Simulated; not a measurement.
# TaAl2O4: one candidate of a structure search, part 3 of 4

Aim: relax a trial structure of TaAl2O4 and see where it ends.

DFT PBE, scalar-relativistic, plane waves, PAW. The steps go on from the part before.

## (6) Final relaxation

The end of the coarse run is made exact in the group found at a tolerance of 0.06 Å and reduced to its primitive cell.

input.yaml reads:

```yaml
crystal:
  lattice:
    - [5.2642804928, 0.0, 0.0]
    - [0.0, 5.2642804928, 0.0]
    - [0.0, 0.0, 2.6970800784]
  atoms:
    - { symbol: Ta, position: [0.0, 0.0, 0.0] }
    - { symbol: Al, position: [0.0, 0.5, 0.0] }
    - { symbol: Al, position: [0.5, 0.0, 0.0] }
    - { symbol: O, position: [0.2367528243, 0.7632471757, 0.5] }
    - { symbol: O, position: [0.2367528243, 0.2367528243, 0.5] }
    - { symbol: O, position: [0.7632471757, 0.7632471757, 0.5] }
    - { symbol: O, position: [0.7632471757, 0.2367528243, 0.5] }
basis:
  ecutwfc: 420
kpoints:
  mp_grid: { grid: [8, 8, 14] }
hamiltonian:
  xc: pbe
scf:
  occupations: { method: gaussian, width: 0.1 }
output:
  forces: true
  stress: true
  eigenvalues: true
  write_density: true
  write_potential: true
  elf: true
  volumetric_format: npy
relax:
  adjacent_minimum: "off"
  f_tol: 0.01
  max_steps: 80
  cell: { stress_tol: 0.05 }
```

Launch:

```bash
dft run input.yaml --threads 1 --pin off --max-ram 2048MiB --backend cpu --events-out ev --progress --plain --runs-dir out
```

The program printed:

```text
Warning: RAYON_NUM_THREADS=1 ignored (pool sized by the plan → 1); use --threads N
[... 10 set-up lines as earlier in the session ...]
Crystal: 7 atoms, lattice volume = 74.743 Å³
Basis set: ecut = 420 eV, 1465 PW (Γ), exchange–correlation on 72×72×40 points (8 copies of the dense FFT grid, shifted against one another)
Bands: 29, of which v1, the nominal top of the filled ones, is band 22 counted from 1 (21 counted from 0)
[... 1 set-up line as earlier in the session ...]
Space group: P4/mmm (ITA 123), of the structure as read, at distance tolerance 4.2e-5 Å
k-points: 120 of 896
[... 10 set-up lines as earlier in the session ...]
SCF iter   1: F=—  HF=-13277.285279 eV  |F-HF|=—  |Δ(HF+E_count)|=         —  Δρ=1.29e-2  dr2=2.25e-1  ethr=1.77e-3  ⟨swp⟩=6.7  Hψ=16854  notcnv=0  defer=8
preconditioner: auto → LDOS  [metal: Δε(μ)=0.061 eV  Ē_g=12.307 eV  σ=0.100 eV  W_gap=0.33  n_scr=14 (ndim 8)  ℏωp=25.4 eV  f_vac=0.051  D(μ)=0.91/eV (n_scr^D=4)  β→1.0]
SCF iter   2: F=—  HF=-13277.279433 eV  |F-HF|=—  |Δ(HF+E_count)|=   5.85e-3  Δρ=7.99e-3  dr2=1.82e-1  ethr=5.24e-4  ⟨swp⟩=2.1  Hψ=6692  notcnv=0  defer=251
SCF iter   3: F=—  HF=-13277.238226 eV  |F-HF|=—  |Δ(HF+E_count)|=   4.12e-2  Δρ=1.11e-3  dr2=4.97e-4  ethr=4.23e-4  ⟨swp⟩=2.0  Hψ=5409  notcnv=0  defer=251
SCF iter   4: F=—  HF=-13277.238336 eV  |F-HF|=—  |Δ(HF+E_count)|=   1.11e-4  Δρ=2.53e-4  dr2=3.64e-5  ethr=1.16e-6  ⟨swp⟩=2.8  Hψ=6664  notcnv=0  defer=248
SCF iter   5: F=—  HF=-13277.238414 eV  |F-HF|=—  |Δ(HF+E_count)|=   7.81e-5  Δρ=5.84e-5  dr2=1.86e-6  ethr=8.47e-8  ⟨swp⟩=2.1  Hψ=5689  notcnv=0  defer=246
SCF iter   6: F=—  HF=-13277.238415 eV  |F-HF|=—  |Δ(HF+E_count)|=   3.06e-7  Δρ=1.27e-5  dr2=1.01e-7  ethr=2.33e-10  ⟨swp⟩=16.1  Hψ=30032  notcnv=0
SCF iter   7: F=-13277.238415 eV  HF=-13277.238415 eV  |F-HF|=1.82e-8  |Δ(HF+E_count)|=   2.31e-8  Δρ=6.52e-6  dr2=2.25e-8  ethr=2.33e-10  ⟨swp⟩=9.2  Hψ=22136  notcnv=0
SCF 1 converged in 7 iterations: F = -13277.238415 eV  dr2 = 2.25e-8
relax step   1: F+E_penalty+E_count = -13277.23841471 eV  Δ(F+E_penalty+E_count) = +0.000e0 eV  max|allowed force component| = 5.776e-2 eV/Å  Δτ_max = 0.0000 Å  P = +0.450 GPa  Ω = 74.743 Å³  (7 SCF iters, dr2 threshold 1.00e-7 eV, accepted)
Crystal: 7 atoms, lattice volume = 75.107 Å³
[... 2 set-up lines as earlier in the session ...]
iter 1 solved again at ethr=1.19e-5 eV; its pass at ethr=3.10e-3 eV (dr2=5.11e-3 eV) is discarded
SCF iter   1: F=—  HF=-13277.240360 eV  |F-HF|=—  |Δ(HF+E_count)|=         —  Δρ=2.07e-3  dr2=5.30e-3  ethr=1.19e-5  ⟨swp⟩=2.8  Hψ=16623  notcnv=0
preconditioner: auto → LDOS  [metal: Δε(μ)=0.019 eV  Ē_g=12.328 eV  σ=0.100 eV  W_gap=0.11  n_scr=14 (ndim 8)  ℏωp=25.3 eV  f_vac=0.056  D(μ)=1.12/eV (n_scr^D=4)  β→1.0]
SCF iter   2: F=—  HF=-13277.239615 eV  |F-HF|=—  |Δ(HF+E_count)|=   7.45e-4  Δρ=1.06e-3  dr2=1.20e-3  ethr=1.19e-5  ⟨swp⟩=2.0  Hψ=4985  notcnv=0
SCF iter   3: F=—  HF=-13277.239406 eV  |F-HF|=—  |Δ(HF+E_count)|=   2.09e-4  Δρ=3.13e-4  dr2=9.10e-5  ethr=2.80e-6  ⟨swp⟩=2.0  Hψ=4990  notcnv=0
SCF iter   4: F=—  HF=-13277.239460 eV  |F-HF|=—  |Δ(HF+E_count)|=   5.40e-5  Δρ=5.64e-5  dr2=3.60e-6  ethr=2.12e-7  ⟨swp⟩=2.1  Hψ=5213  notcnv=0
SCF iter   5: F=-13277.239460 eV  HF=-13277.239460 eV  |F-HF|=1.90e-8  |Δ(HF+E_count)|=   6.68e-7  Δρ=1.33e-5  dr2=7.53e-8  ethr=1.63e-9  ⟨swp⟩=12.7  Hψ=29115  notcnv=0
SCF 2 converged in 5 iterations: F = -13277.239460 eV  dr2 = 7.53e-8
relax step   2: F+E_penalty+E_count = -13277.23945965 eV  Δ(F+E_penalty+E_count) = -1.045e-3 eV  max|allowed force component| = 6.420e-3 eV/Å  Δτ_max = 0.0084 Å  P = +0.373 GPa  Ω = 75.107 Å³  energy of the carried Pulay correction = -1.529e-3 eV  (5 SCF iters, dr2 threshold 7.00e-7 eV, accepted)
Crystal: 7 atoms, lattice volume = 75.301 Å³
Basis set: ecut = 420 eV, 1481 PW (Γ), exchange–correlation on 72×72×40 points (8 copies of the dense FFT grid, shifted against one another)
iter 1 solved again at ethr=1.73e-6 eV; its pass at ethr=3.10e-3 eV (dr2=7.46e-4 eV) is discarded
SCF iter   1: F=—  HF=-13277.238978 eV  |F-HF|=—  |Δ(HF+E_count)|=         —  Δρ=6.66e-4  dr2=7.76e-4  ethr=1.73e-6  ⟨swp⟩=2.7  Hψ=16037  notcnv=0
preconditioner: auto → LDOS  [metal: Δε(μ)=0.018 eV  Ē_g=12.301 eV  σ=0.100 eV  W_gap=0.10  n_scr=14 (ndim 8)  ℏωp=25.3 eV  f_vac=0.056  D(μ)=1.11/eV (n_scr^D=4)  β→1.0]
SCF iter   2: F=—  HF=-13277.238856 eV  |F-HF|=—  |Δ(HF+E_count)|=   1.22e-4  Δρ=2.92e-4  dr2=1.56e-4  ethr=1.73e-6  ⟨swp⟩=2.0  Hψ=5028  notcnv=0
SCF iter   3: F=—  HF=-13277.238886 eV  |F-HF|=—  |Δ(HF+E_count)|=   3.00e-5  Δρ=7.15e-5  dr2=8.31e-6  ethr=3.62e-7  ⟨swp⟩=2.0  Hψ=5046  notcnv=0
SCF iter   4: F=-13277.238885 eV  HF=-13277.238885 eV  |F-HF|=1.44e-7  |Δ(HF+E_count)|=   1.43e-6  Δρ=1.76e-5  dr2=2.39e-7  ethr=1.07e-9  ⟨swp⟩=9.9  Hψ=28962  notcnv=0
SCF 3 converged in 4 iterations: F = -13277.238885 eV  dr2 = 2.39e-7
relax step   3: F+E_penalty+E_count = -13277.23888474 eV  Δ(F+E_penalty+E_count) = +5.749e-4 eV  max|allowed force component| = 2.070e-3 eV/Å  Δτ_max = 0.0012 Å  P = +0.033 GPa  Ω = 75.301 Å³  energy of the carried Pulay correction = -2.339e-3 eV  (4 SCF iters, dr2 threshold 4.61e-7 eV, accepted)
Crystal: 7 atoms, lattice volume = 75.331 Å³
iter 1 solved again at ethr=4.78e-8 eV; its pass at ethr=3.10e-3 eV (dr2=2.06e-5 eV) is discarded
SCF iter   1: F=—  HF=-13277.238704 eV  |F-HF|=—  |Δ(HF+E_count)|=         —  Δρ=1.26e-4  dr2=2.11e-5  ethr=4.78e-8  ⟨swp⟩=2.1  Hψ=16383  notcnv=0
preconditioner: auto → LDOS  [metal: Δε(μ)=0.018 eV  Ē_g=12.294 eV  σ=0.100 eV  W_gap=0.10  n_scr=14 (ndim 8)  ℏωp=25.3 eV  f_vac=0.056  D(μ)=1.10/eV (n_scr^D=4)  β→1.0]
SCF iter   2: F=—  HF=-13277.238762 eV  |F-HF|=—  |Δ(HF+E_count)|=   5.80e-5  Δρ=6.66e-5  dr2=7.87e-6  ethr=4.78e-8  ⟨swp⟩=2.0  Hψ=5122  notcnv=0
SCF iter   3: F=—  HF=-13277.238760 eV  |F-HF|=—  |Δ(HF+E_count)|=   1.70e-6  Δρ=1.34e-5  dr2=2.07e-7  ethr=1.83e-8  ⟨swp⟩=2.0  Hψ=4950  notcnv=0
SCF iter   4: F=-13277.238760 eV  HF=-13277.238760 eV  |F-HF|=6.44e-9  |Δ(HF+E_count)|=   2.49e-8  Δρ=3.72e-6  dr2=1.00e-8  ethr=8.38e-11  ⟨swp⟩=10.0  Hψ=24182  notcnv=0
SCF 4 converged in 4 iterations: F = -13277.238760 eV  dr2 = 1.00e-8
relax step   4: F+E_penalty+E_count = -13277.23876034 eV  Δ(F+E_penalty+E_count) = +1.244e-4 eV  max|allowed force component| = 2.174e-3 eV/Å  Δτ_max = 0.0003 Å  P = -0.026 GPa  Ω = 75.331 Å³  energy of the carried Pulay correction = -2.466e-3 eV  (4 SCF iters, dr2 threshold 3.60e-8 eV, accepted)
Crystal: 7 atoms, lattice volume = 75.317 Å³
iter 1 solved again at ethr=1.08e-8 eV; its pass at ethr=3.10e-3 eV (dr2=4.65e-6 eV) is discarded
SCF iter   1: F=—  HF=-13277.238768 eV  |F-HF|=—  |Δ(HF+E_count)|=         —  Δρ=6.13e-5  dr2=4.80e-6  ethr=1.08e-8  ⟨swp⟩=2.1  Hψ=16379  notcnv=0
preconditioner: auto → LDOS  [metal: Δε(μ)=0.019 eV  Ē_g=12.295 eV  σ=0.100 eV  W_gap=0.11  n_scr=14 (ndim 8)  ℏωp=25.3 eV  f_vac=0.056  D(μ)=1.10/eV (n_scr^D=4)  β→1.0]
SCF iter   2: F=—  HF=-13277.238829 eV  |F-HF|=—  |Δ(HF+E_count)|=   6.04e-5  Δρ=3.77e-5  dr2=2.21e-6  ethr=1.08e-8  ⟨swp⟩=2.0  Hψ=5195  notcnv=0
SCF iter   3: F=—  HF=-13277.238828 eV  |F-HF|=—  |Δ(HF+E_count)|=   4.53e-7  Δρ=7.62e-6  dr2=4.30e-8  ethr=5.15e-9  ⟨swp⟩=2.0  Hψ=4875  notcnv=0
SCF iter   4: F=-13277.238828 eV  HF=-13277.238828 eV  |F-HF|=2.15e-9  |Δ(HF+E_count)|=   4.22e-9  Δρ=2.06e-6  dr2=2.94e-9  ethr=5.58e-11  ⟨swp⟩=9.2  Hψ=22150  notcnv=0
SCF 5 converged in 4 iterations: F = -13277.238828 eV  dr2 = 2.94e-9
relax step   5: F+E_penalty+E_count = -13277.23882811 eV  Δ(F+E_penalty+E_count) = -6.777e-5 eV  max|allowed force component| = 5.699e-4 eV/Å  Δτ_max = 0.0002 Å  P = -0.004 GPa  Ω = 75.317 Å³  energy of the carried Pulay correction = -2.404e-3 eV  (4 SCF iters, dr2 threshold 2.40e-8 eV, accepted)
Initial wavefunctions: pseudopotential atomic-orbital guess (no wavefunctions were taken with the density)
iter 1 solved again at ethr=6.33e-8 eV; its pass at ethr=3.10e-3 eV (dr2=2.72e-5 eV) is discarded
SCF iter   1: F=—  HF=-13277.241094 eV  |F-HF|=—  |Δ(HF+E_count)|=         —  Δρ=1.47e-4  dr2=9.10e-7  ethr=6.33e-8  ⟨swp⟩=4.1  Hψ=27966  notcnv=0
SCF iter   2: F=—  HF=-13277.241342 eV  |F-HF|=—  |Δ(HF+E_count)|=   2.47e-4  Δρ=3.70e-5  dr2=6.71e-7  ethr=2.12e-9  ⟨swp⟩=2.4  Hψ=5909  notcnv=0
SCF iter   3: F=—  HF=-13277.241341 eV  |F-HF|=—  |Δ(HF+E_count)|=   4.74e-7  Δρ=1.10e-5  dr2=4.89e-8  ethr=1.56e-9  ⟨swp⟩=2.0  Hψ=5429  notcnv=0
SCF iter   4: F=—  HF=-13277.241342 eV  |F-HF|=—  |Δ(HF+E_count)|=   3.03e-7  Δρ=1.66e-6  dr2=9.09e-10  ethr=1.14e-10  ⟨swp⟩=2.0  Hψ=4887  notcnv=0
SCF iter   5: F=-13277.241342 eV  HF=-13277.241342 eV  |F-HF|=1.53e-10  |Δ(HF+E_count)|=   1.06e-8  Δρ=2.27e-7  dr2=2.25e-11  ethr=1.00e-12  ⟨swp⟩=6.8  Hψ=22198  notcnv=0
SCF 6 converged in 5 iterations: F = -13277.241342 eV  dr2 = 2.25e-11
relax step   6: F+E_penalty+E_count = -13277.24134155 eV  Δ(F+E_penalty+E_count) = -2.513e-3 eV  max|allowed force component| = 4.902e-4 eV/Å  Δτ_max = 0.0000 Å  P = +0.057 GPa  Ω = 75.317 Å³  stress off target by 7.37e-2 GPa  SCF on the basis re-selected at this cell (its energy is not comparable with the rows above)  (5 SCF iters)
basis re-selected at this cell: Δ(F+E_penalty+E_count) = -2.513e-3 eV, ΔP = +0.060 GPa vs the last step (what re-selecting the basis moved, of the pressure what is left beyond the Pulay correction that the steps carried, after the strain that the cell walked since its last selection, with what the two solves' SCF thresholds leave and, on support functions, any second-order correction that the steps lacked; it is no measure of the basis error at this ecutwfc). This SCF's stress stands 7.37e-2 GPa from its target on what of the cell is left free (relax.cell.stress_tol is 5.00e-2 GPa) and its largest allowed force component is 4.90e-4 eV/Å (relax.f_tol is 1.00e-2 eV/Å): not within both, so this SCF does not close the relaxation
Crystal: 7 atoms, lattice volume = 75.358 Å³
iter 1 solved again at ethr=8.96e-8 eV; its pass at ethr=3.10e-3 eV (dr2=3.85e-5 eV) is discarded
SCF iter   1: F=—  HF=-13277.241124 eV  |F-HF|=—  |Δ(HF+E_count)|=         —  Δρ=1.56e-4  dr2=4.01e-5  ethr=8.96e-8  ⟨swp⟩=2.6  Hψ=15979  notcnv=0
preconditioner: auto → LDOS  [metal: Δε(μ)=0.015 eV  Ē_g=12.293 eV  σ=0.100 eV  W_gap=0.09  n_scr=14 (ndim 8)  ℏωp=25.3 eV  f_vac=0.056  D(μ)=1.10/eV (n_scr^D=4)  β→1.0]
SCF iter   2: F=—  HF=-13277.241181 eV  |F-HF|=—  |Δ(HF+E_count)|=   5.69e-5  Δρ=7.14e-5  dr2=8.43e-6  ethr=8.96e-8  ⟨swp⟩=2.0  Hψ=5036  notcnv=0
SCF iter   3: F=—  HF=-13277.241178 eV  |F-HF|=—  |Δ(HF+E_count)|=   2.84e-6  Δρ=1.91e-5  dr2=5.17e-7  ethr=1.96e-8  ⟨swp⟩=2.0  Hψ=5033  notcnv=0
SCF iter   4: F=—  HF=-13277.241178 eV  |F-HF|=—  |Δ(HF+E_count)|=   8.60e-8  Δρ=4.36e-6  dr2=1.73e-8  ethr=1.20e-9  ⟨swp⟩=2.2  Hψ=4967  notcnv=0
SCF iter   5: F=-13277.241178 eV  HF=-13277.241178 eV  |F-HF|=3.15e-10  |Δ(HF+E_count)|=   2.97e-9  Δρ=1.08e-6  dr2=5.67e-10  ethr=3.16e-11  ⟨swp⟩=9.1  Hψ=21634  notcnv=0
SCF 7 converged in 5 iterations: F = -13277.241178 eV  dr2 = 5.67e-10
relax step   7: F+E_penalty+E_count = -13277.24117800 eV  Δ(F+E_penalty+E_count) = +1.636e-4 eV  max|allowed force component| = 1.597e-5 eV/Å  Δτ_max = 0.0004 Å  P = +0.002 GPa  Ω = 75.358 Å³  energy of the carried Pulay correction = -1.740e-4 eV  (5 SCF iters, dr2 threshold 1.36e-8 eV, accepted)
iter 1 solved again at ethr=5.53e-8 eV; its pass at ethr=3.10e-3 eV (dr2=2.38e-5 eV) is discarded
SCF iter   1: F=—  HF=-13277.241269 eV  |F-HF|=—  |Δ(HF+E_count)|=         —  Δρ=7.42e-6  dr2=1.26e-8  ethr=5.53e-8  ⟨swp⟩=4.1  Hψ=28018  notcnv=0
preconditioner: auto → LDOS  [metal: Δε(μ)=0.013 eV  Ē_g=12.292 eV  σ=0.100 eV  W_gap=0.07  n_scr=14 (ndim 8)  ℏωp=25.3 eV  f_vac=0.056  D(μ)=1.10/eV (n_scr^D=4)  β→1.0]
SCF iter   2: F=—  HF=-13277.241330 eV  |F-HF|=—  |Δ(HF+E_count)|=   6.14e-5  Δρ=5.72e-6  dr2=1.50e-8  ethr=2.94e-11  ⟨swp⟩=3.2  Hψ=8221  notcnv=0
SCF iter   3: F=—  HF=-13277.241330 eV  |F-HF|=—  |Δ(HF+E_count)|=   2.33e-9  Δρ=2.06e-6  dr2=1.71e-9  ethr=2.94e-11  ⟨swp⟩=2.1  Hψ=5166  notcnv=0
SCF iter   4: F=—  HF=-13277.241330 eV  |F-HF|=—  |Δ(HF+E_count)|=   1.54e-9  Δρ=1.21e-6  dr2=5.66e-10  ethr=3.97e-12  ⟨swp⟩=2.5  Hψ=5313  notcnv=0
SCF iter   5: F=-13277.241330 eV  HF=-13277.241330 eV  |F-HF|=1.09e-11  |Δ(HF+E_count)|=  3.67e-10  Δρ=1.82e-7  dr2=1.88e-11  ethr=1.00e-12  ⟨swp⟩=6.4  Hψ=20407  notcnv=0
SCF 8 converged in 5 iterations: F = -13277.241330 eV  dr2 = 1.88e-11
relax step   8: F+E_penalty+E_count = -13277.24133011 eV  Δ(F+E_penalty+E_count) = -1.521e-4 eV  max|allowed force component| = 2.572e-5 eV/Å  Δτ_max = 0.0000 Å  P = +0.004 GPa  Ω = 75.358 Å³  stress off target by 5.50e-3 GPa  SCF on the basis re-selected at this cell (its energy is not comparable with the rows above)  (5 SCF iters)
basis re-selected at this cell: Δ(F+E_penalty+E_count) = -1.521e-4 eV, ΔP = +0.002 GPa vs the last step (what re-selecting the basis moved, of the pressure what is left beyond the Pulay correction that the steps carried, after the strain that the cell walked since its last selection, with what the two solves' SCF thresholds leave and, on support functions, any second-order correction that the steps lacked; it is no measure of the basis error at this ecutwfc). This SCF's stress stands 5.50e-3 GPa from its target on what of the cell is left free (relax.cell.stress_tol is 5.00e-2 GPa) and its largest allowed force component is 2.57e-5 eV/Å (relax.f_tol is 1.00e-2 eV/Å): within both
SCF converged after 5 iterations
Free energy (F): -13277.241330 eV
Harris-Foulkes:  -13277.241330 eV  (|F-HF|=1.09e-11)
Internal energy: -13277.235826 eV  (E = F + TS)
E sigma→0 (E₀):  -13277.238578 eV
Entropy (-TS):   -0.005504 eV (-0.786 meV/atom)
Fermi energy:    12.350628 eV
--- Per-component energies (eV) ---
  E_band       = -143.012410
  E_kinetic    = 1118.881996
  E_local      = -2746.166881  (includes V_loc(G=0)·N_el)
  E_nonlocal   = 225.558857
  E_hartree    = 1081.557157
  E_xc         = -596.188048
  E_vxc        = -643.084498  (∫ρ·V_xc dr)
  E_paw        = -9961.655060  (= ΣΔE_a)
  E_vpaw       = -261.325698  (= ΣTr[D̂ρ^β])
  E_aug_tail   = 0.009466  (compensation charges beyond the density's cutoff)
  E_ewald      = -2399.233312
  E_smearing   = -0.005504  (= −TS)
  E_closure    = 0.000000  (closes the sum)
  Σ components = -13277.241330   (vs F -13277.241330, Δ=0.00e0)
--- Forces (eV/Å), atoms counted from 1 ---
  atom   1  Ta     0.00000000     0.00000000    -0.00000000
  atom   2  Al     0.00000000     0.00000000    -0.00000000
  atom   3  Al     0.00000000     0.00000000    -0.00000000
  atom   4  O      0.00002572    -0.00002572    -0.00000000
  atom   5  O      0.00002572     0.00002572     0.00000000
  atom   6  O     -0.00002572    -0.00002572    -0.00000000
  atom   7  O     -0.00002572     0.00002572     0.00000000
  max |Σ_I F_I| component: 3.04e-18 eV/Å
--- Stress (GPa, compression-positive) ---
        0.005497      -0.000000       0.000000
       -0.000000       0.005497       0.000000
        0.000000       0.000000       0.002229
  P = ⅓ Tr σ = 0.0044 GPa (0.044 kbar)
--- Band table (eV; the first three rows and the last of 120) ---
  k-point 0: bands = ["-56.7235", "-23.4984", "-23.4984", "-22.6970", "-9.5672", "-7.8818", "-7.8818", "-7.5195", "0.8398", "3.4374", "4.7767", "4.7767", "7.3620", "7.3620", "7.7617", "8.0291", "8.2588", "8.2588", "8.2819", "8.3937", "8.6819", "10.5013", "12.4247", "15.1825", "15.3490", "15.6592", "15.6592", "16.2967", "16.5088"]
  k-point 1: bands = ["-56.7181", "-23.4863", "-23.4863", "-22.7781", "-9.4983", "-7.8751", "-7.8751", "-7.4817", "0.9226", "3.5788", "4.7715", "4.7715", "6.9664", "7.1357", "7.1357", "7.9318", "8.3321", "8.3321", "8.4185", "8.5478", "8.9513", "10.6765", "12.3519", "15.0955", "15.5261", "15.5820", "15.5820", "16.4827", "16.6589"]
  k-point 2: bands = ["-56.7031", "-23.4525", "-23.4525", "-23.0002", "-9.3040", "-7.8572", "-7.8572", "-7.3734", "1.1674", "3.9654", "4.7430", "4.7430", "5.8605", "6.6945", "6.6945", "7.4201", "8.3665", "8.3665", "8.4897", "8.4903", "9.7595", "11.1998", "12.0488", "14.9373", "15.4608", "15.4608", "15.9197", "16.9331", "17.0070"]
  k-point 119: bands = ["-56.6147", "-24.1742", "-23.2504", "-23.2504", "-7.8850", "-7.8850", "-7.5623", "-7.0905", "3.1585", "3.7954", "4.2963", "4.2963", "5.3068", "5.3068", "5.7733", "6.1301", "6.1301", "7.3111", "7.3969", "7.7354", "9.9641", "13.3590", "13.3590", "15.0910", "15.7492", "16.0439", "16.0439", "16.6813", "16.6813"]
--- Relaxed structure (6 steps of the walk, 6 accepted, 2 SCFs on fresh bases) ---
  F+E_penalty+E_count = -13277.24133011 eV   max|allowed force component| = 2.572e-5 eV/Å   (the final SCF, on the basis selected at the relaxed cell)
  cell:  # Å, volume = 75.3578 Å³
    - [5.2870905461888915, 8.978813522993959e-35, 0.0]
    - [3.3047674904003945e-34, 5.2870905461888915, 0.0]
    - [0.0, 0.0, 2.695842521843531]
  atoms:
    - { symbol: Ta, position: [-3.67775864272015e-20, 2.0595448399232845e-20, 0.0] }
    - { symbol: Al, position: [-3.67775864272015e-20, 0.5, 0.0] }
    - { symbol: Al, position: [0.5, 2.0595448399232836e-20, 0.0] }
    - { symbol: O, position: [0.23538110123049416, 0.7646188987695061, 0.5000000000000001] }
    - { symbol: O, position: [0.23538110123049416, 0.23538110123049416, 0.5000000000000001] }
    - { symbol: O, position: [0.7646188987695061, 0.7646188987695061, 0.5000000000000001] }
    - { symbol: O, position: [0.7646188987695061, 0.23538110123049416, 0.5000000000000001] }
```

It took 2.2 min on 1 thread of Arm Neoverse V1, shared host; peak memory 0.49 GiB.

Relaxation path:

| step | E - E(step 1) (eV/cell) | largest force component (eV/Å) | pressure (GPa) | volume (Å³) |
| --- | --- | --- | --- | --- |
| 1 | 0.0000 | 0.0578 | 0.45 | 74.74 |
| 2 | -0.0010 | 0.0064 | 0.37 | 75.11 |
| 3 | -0.0005 | 0.0021 | 0.03 | 75.30 |
| 4 | -0.0003 | 0.0022 | -0.03 | 75.33 |
| 5 | -0.0004 | 0.0006 | 0.00 | 75.32 |
| 6 | -0.0029 | 0.0005 | 0.06 | 75.32 |
| 7 | -0.0028 | 0.0000 | 0.00 | 75.36 |
| 8 | -0.0029 | 0.0000 | 0.00 | 75.36 |

Step 1 is the start. Steps 6, 8 each repeat the geometry before them on a plane-wave basis chosen anew, so the energy can jump there without any move.

|  | before | after | change |
| --- | --- | --- | --- |
| a (Å) | 5.264 | 5.287 | +0.4 % |
| b (Å) | 5.264 | 5.287 | +0.4 % |
| c (Å) | 2.697 | 2.696 | 0.0 % |
| volume (Å³/atom) | 10.68 | 10.77 | +0.8 % |
| shortest distance (Å) | 2.219 | 2.217 | -0.1 % |
| space group (0.01 Å) | P4/mmm | P4/mmm | same |

Forces and stress were held to the start's 16 operations: a distortion of lower symmetry was not tested.

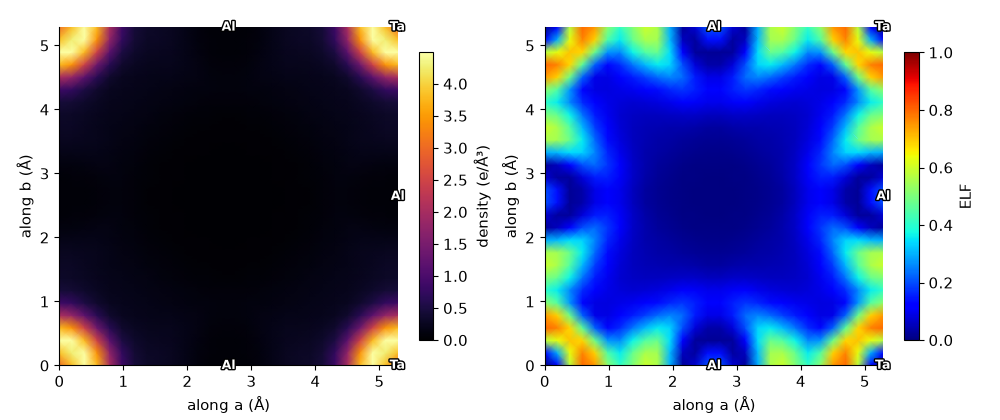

Density (left) and ELF (right) in a lattice plane of the grid's cell (edges 5.29 and 5.29 Å, at 0.000 of the third edge), which holds Ta and Al. Only atoms in the plane are labelled. Both are smooth fields of the valence electrons: close to the nuclei they are not physical.

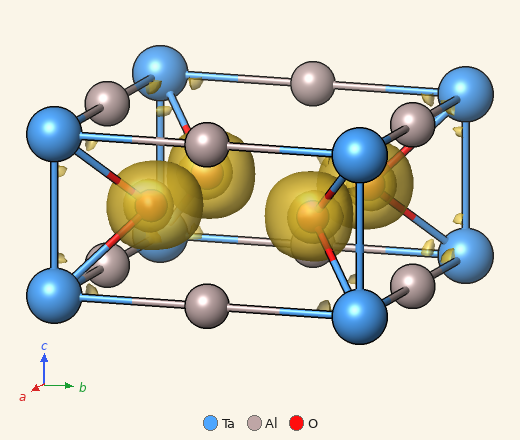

Surface of ELF = 0.76, drawn in one cell.

Maxima of ELF outside the ion cores: 0.86 beside O, off the lines to its neighbours, 0.6 Å from O; 0.82 in the shell around O, 0.7 Å from O; 0.60 on the Al–Ta line, 1.1 Å from Al.

[end of part 3 of 4]
